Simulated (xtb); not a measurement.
**doublet [C2H8SeSi2]+: levels of theory compared**

We compute a comparison of 3 runs (GFN2-xTB, GFN0-xTB, GFN1-xTB) of doublet [C2H8SeSi2]+. 

Program for the calculation: xtb 6.7.1.

8 further runs of the same task are left out: 8 set aside as unsound or not needed.

**1. The structure to begin with**

The species is [C2H8SeSi2]+ (13 atoms), meant as a doublet with charge +1. SMILES of the parent species: `C=C[SiH2][Se][SiH3]`. Geometry: a GFN2-xTB relaxation, a rough one for these elements and not checked as a minimum. This is one conformer, not always the lowest. That shape belongs to the parent species and isn't relaxed for this state.

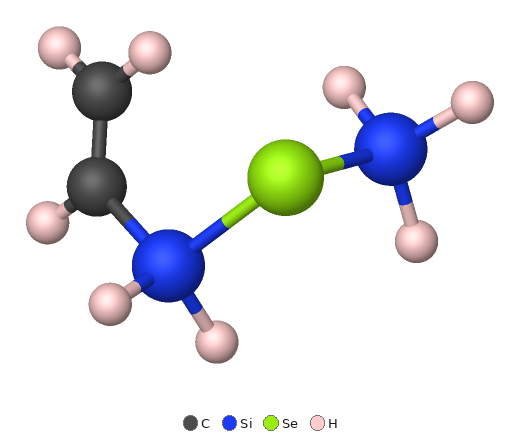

The structure, seen from a chosen angle (carbon dark grey, silicon blue, selenium green, hydrogen pink).

**2. Energy and gradient at GFN2-xTB (run 1)**

.CHRG

```
1
```

.UHF

```
1
```

struc.tmol

```
$coord
     -2.645352012819      2.862916181547     -0.384918314325  c
     -1.787907681031      2.184806858986      1.864573869907  c
      1.477180014359      0.905556758921      2.478470298753  si
      3.472844185531     -0.010941514262     -1.270387284541  se
      1.307841656331     -3.494198090739     -2.573788084479  si
     -4.520735116158      3.612022514610     -0.675917240256  h
     -1.482868089994      2.703253221277     -2.055058263269  h
     -3.008878627413      2.385892615908      3.493291022199  h
      1.330934109574     -1.444695622276      3.933275955796  h
      3.129424256903      2.762080395537      3.673514202705  h
      1.364344467457     -5.355049200181     -0.538326281122  h
     -1.295822998178     -2.770130628828     -3.132920250233  h
      2.658976938177     -4.341532387760     -4.811790733873  h
$end
```

Launch:

```
$ xtb --grad --gfn 2 --json -P 1 -- struc.tmol > out.txt
```

What it wrote:

```text
* xtb version 6.7.1
[...]
          :  # basis functions                  46          :
[...]
          :  # electrons                        29          :
[...]
          :  Hamiltonian                  GFN2-xTB          :
[...]
          :  net charge                          1          :
          :  unpaired electrons                  1          :
[...]
   *** convergence criteria satisfied after 17 iterations ***
[...]
         ::                     SUMMARY                     ::
         :::::::::::::::::::::::::::::::::::::::::::::::::::::
         :: total energy             -14.536834841698 Eh    ::
         :: gradient norm              0.037892323431 Eh/a0 ::
         :: HOMO-LUMO gap              4.083631048468 eV    ::
         ::.................................................::
         :: SCC energy               -14.713085870242 Eh    ::
         :: -> isotropic ES            0.111067309073 Eh    ::
         :: -> anisotropic ES         -0.006808980404 Eh    ::
         :: -> anisotropic XC          0.006082387070 Eh    ::
         :: -> dispersion             -0.009527879263 Eh    ::
         :: repulsion energy           0.176251028543 Eh    ::
         :: add. restraining           0.000000000000 Eh    ::
         :: total charge               1.000000000000 e     ::
         :::::::::::::::::::::::::::::::::::::::::::::::::::::
[...]
        15        1.0069           -0.5668072             -15.4236 (HOMO)
        16                         -0.4167366             -11.3400 (LUMO)
[...]
     #   Z          covCN         q      C6AA      α(0)
     1   6 c        2.849    -0.057    29.418     8.889
     2   6 c        2.783    -0.107    30.689     9.074
     3  14 si       3.604     0.501    98.002    19.010
     4  34 se       1.745    -0.046   237.110    26.834
     5  14 si       3.635     0.486    98.017    18.990
     6   1 h        0.926     0.110     1.699     2.039
     7   1 h        0.926     0.064     2.154     2.295
     8   1 h        0.925     0.103     1.760     2.075
     9   1 h        0.918    -0.013     3.300     2.841
    10   1 h        0.919    -0.000     3.062     2.737
    11   1 h        0.919    -0.018     3.397     2.883
    12   1 h        0.919    -0.012     3.270     2.828
    13   1 h        0.921    -0.009     3.228     2.810
[...]
     #   Z sym  total        # sym  WBO       # sym  WBO       # sym  WBO
 ---------------------------------------------------------------------------
     1   6 c    3.980 --     2 c    1.977     7 h    0.959     6 h    0.942
     2   6 c    3.972 --     1 c    1.977     8 h    0.940     3 si   0.870
                             4 se   0.118
     3  14 si   3.567 --     2 c    0.870    10 h    0.866     4 se   0.858
                             9 h    0.851
     4  34 se   2.228 --     3 si   0.858     5 si   0.855     2 c    0.118
     5  14 si   3.516 --    13 h    0.889    11 h    0.870    12 h    0.858
                             4 se   0.855
     6   1 h    0.986 --     1 c    0.942
     7   1 h    0.995 --     1 c    0.959
     8   1 h    0.988 --     2 c    0.940
     9   1 h    0.999 --     3 si   0.851
    10   1 h    0.999 --     3 si   0.866
[...]
molecular dipole:
                 x           y           z       tot (Debye)
 q only:        0.607      -0.638       0.065
   full:        0.741      -0.582      -0.069       2.402
molecular quadrupole (traceless):
[...]
          | TOTAL ENERGY              -14.536834841698 Eh   |
          | GRADIENT NORM               0.037892323431 Eh/α |
          | HOMO-LUMO GAP               4.083631048468 eV   |
           -------------------------------------------------
[...]
```

Standard error:

```text
normal termination of xtb
```

It took 0.033 s on 1 thread of Intel Xeon 6975P-C (Granite Rapids), shared host.

**3. Energy and gradient at GFN0-xTB (run 2)**

detailed.inp

```
$chrg 1
$spin 1
$end
```

coord

```
$coord angs
    -1.3998600     1.5149900    -0.2036900  C
    -0.9461200     1.1561500     0.9866900  C
     0.7816900     0.4792000     1.3115500  Si
     1.8377500    -0.0057900    -0.6722600  Se
     0.6920800    -1.8490500    -1.3619900  Si
    -2.3922700     1.9114000    -0.3576800  H
    -0.7847000     1.4305000    -1.0874900  H
    -1.5922300     1.2625600     1.8485700  H
     0.7043000    -0.7645000     2.0814000  H
     1.6560200     1.4616300     1.9439400  H
     0.7219800    -2.8337700    -0.2848700  H
    -0.6857200    -1.4658900    -1.6578700  H
     1.4070700    -2.2974400    -2.5462900  H
$end
```

Launch:

```
$ xtb coord --grad --gfn0 --input detailed.inp -P 1 | tee coord.out
```

What it wrote (excerpt; [...] marks lines left out):

```text
* xtb version 6.7.1
[...]
[WARNING] Please study the warnings concerning your input carefully
-1- prog_main_parseArguments: The use of '--gfn0' is discouraged, please use '--gfn 0' next time
########################################################################
[...]
          :  # basis functions                  54          :
[...]
          :  # electrons                        29          :
[...]
 Zeroth order Hamiltonian       ...        0 min,  0.000 sec (  9.193%)
[...]
         ::                     SUMMARY                     ::
         :::::::::::::::::::::::::::::::::::::::::::::::::::::
         :: total energy             -13.876112860228 Eh    ::
         :: gradient norm              0.029712772092 Eh/a0 ::
         :: HOMO-LUMO gap              3.661767394783 eV    ::
         ::.................................................::
         :: H0 energy                -15.318976602967 Eh    ::
         :: repulsion energy           0.197000720278 Eh    ::
         :: electrostat energy         1.249652788775 Eh    ::
         :: -> Gsolv                   0.000000000000 Eh    ::
         ::    -> Gsasa                0.000000000000 Eh    ::
         ::    -> Gshift               0.000000000000 Eh    ::
         :: dispersion energy         -0.003789766315 Eh    ::
         :: short-range corr.          0.000000000000 Eh    ::
         :: add. restraining           0.000000000000 Eh    ::
         :: total charge               1.000000000000 e     ::
         :::::::::::::::::::::::::::::::::::::::::::::::::::::
[...]
        15        1.0043           -0.4160739             -11.3219 (HOMO)
        16                         -0.2815064              -7.6602 (LUMO)
[...]
          | TOTAL ENERGY              -13.876112860228 Eh   |
          | GRADIENT NORM               0.029712772092 Eh/α |
          | HOMO-LUMO GAP               3.661767394783 eV   |
           -------------------------------------------------
[...]
```

Standard error:

```text
normal termination of xtb
```

It took 0.029 s on 1 thread of Intel Xeon 6975P-C (Granite Rapids), shared host.

**4. Energy and forces at GFN1-xTB (run 3)**

input.xyz

```xyz
13
C2H8SeSi2
C     -1.399860     1.514990    -0.203690
C     -0.946120     1.156150     0.986690
Si     0.781690     0.479200     1.311550
Se     1.837750    -0.005790    -0.672260
Si     0.692080    -1.849050    -1.361990
H     -2.392270     1.911400    -0.357680
H     -0.784700     1.430500    -1.087490
H     -1.592230     1.262560     1.848570
H      0.704300    -0.764500     2.081400
H      1.656020     1.461630     1.943940
H      0.721980    -2.833770    -0.284870
H     -0.685720    -1.465890    -1.657870
H      1.407070    -2.297440    -2.546290
```

Launch:

```
$ xtb input.xyz --chrg 1 -u 1 --gfn 1 --grad --json -P 1 > xtb.out
```

What it wrote:

```text
* xtb version 6.7.1
[...]
          :  # basis functions                  54          :
[...]
          :  # electrons                        29          :
[...]
          :  Hamiltonian                  GFN1-xTB          :
[...]
          :  net charge                          1          :
          :  unpaired electrons                  1          :
[...]
   *** convergence criteria satisfied after 16 iterations ***
[...]
         ::                     SUMMARY                     ::
         :::::::::::::::::::::::::::::::::::::::::::::::::::::
         :: total energy             -15.130069773658 Eh    ::
         :: gradient norm              0.024088272394 Eh/a0 ::
         :: HOMO-LUMO gap              4.216920502616 eV    ::
         ::.................................................::
         :: SCC energy               -15.297529032026 Eh    ::
         :: -> electrostatic           0.089723642827 Eh    ::
         :: repulsion energy           0.173622347332 Eh    ::
         :: dispersion energy         -0.006163088964 Eh    ::
         :: halogen bond corr.         0.000000000000 Eh    ::
         :: add. restraining           0.000000000000 Eh    ::
         :: total charge               1.000000000002 e     ::
         :::::::::::::::::::::::::::::::::::::::::::::::::::::
[...]
        15        1.0526           -0.6073833             -16.5277 (HOMO)
        16                         -0.4524144             -12.3108 (LUMO)
[...]
     #   Z sym  total        # sym  WBO       # sym  WBO       # sym  WBO
 ---------------------------------------------------------------------------
     1   6 C    3.975 --     2 C    1.898     7 H    0.965     6 H    0.938
                             3 Si   0.138
     2   6 C    3.927 --     1 C    1.898     3 Si   0.923     8 H    0.899
                             4 Se   0.125
     3  14 Si   4.140 --     4 Se   1.075     2 C    0.923    10 H    0.893
                             9 H    0.885     1 C    0.138     5 Si   0.133
     4  34 Se   2.474 --     3 Si   1.075     5 Si   1.052     2 C    0.125
     5  14 Si   3.924 --     4 Se   1.052    13 H    0.917    11 H    0.893
                            12 H    0.868     3 Si   0.133
     6   1 H    0.988 --     1 C    0.938
     7   1 H    1.006 --     1 C    0.965
     8   1 H    0.985 --     2 C    0.899
     9   1 H    0.988 --     3 Si   0.885
[...]
          | TOTAL ENERGY              -15.130069773658 Eh   |
          | GRADIENT NORM               0.024088272394 Eh/α |
          | HOMO-LUMO GAP               4.216920502616 eV   |
           -------------------------------------------------
[...]
```

Standard error:

```text
normal termination of xtb
```

It took 0.037 s on 1 thread of Intel Xeon 6975P-C (Granite Rapids), shared host.

**5. All runs side by side**

| run | level | energy (Eh) | HOMO energy (eV) | LUMO energy (eV) | dispersion energy (kJ/mol) | wall time |
| --- | --- | --- | --- | --- | --- | --- |
| 1 | GFN2-xTB | -14.536835 | -15.42 | -11.34 | -25.02 | 0.033 s |
| 2 | GFN0-xTB | -13.876113 | -11.32 | -7.66 | -9.95 | 0.029 s |
| 3 | GFN1-xTB | -15.130070 | -16.53 | -12.31 | -16.18 | 0.037 s |

**6. Summary of results**

```
                          quantity          value
               run 3: total energy   -15.13007 Eh
run 3: HOMO energy (partly filled)      -16.53 eV
                run 3: LUMO energy      -12.31 eV
          run 3: dispersion energy  -16.18 kJ/mol
   run 3: largest force on an atom     0.802 eV/Å
```

What this shows: Force-field and semi-empirical energies have zeros of their own, so their totals don't compare. All runs together took 0.099 s, the longest 0.037 s.
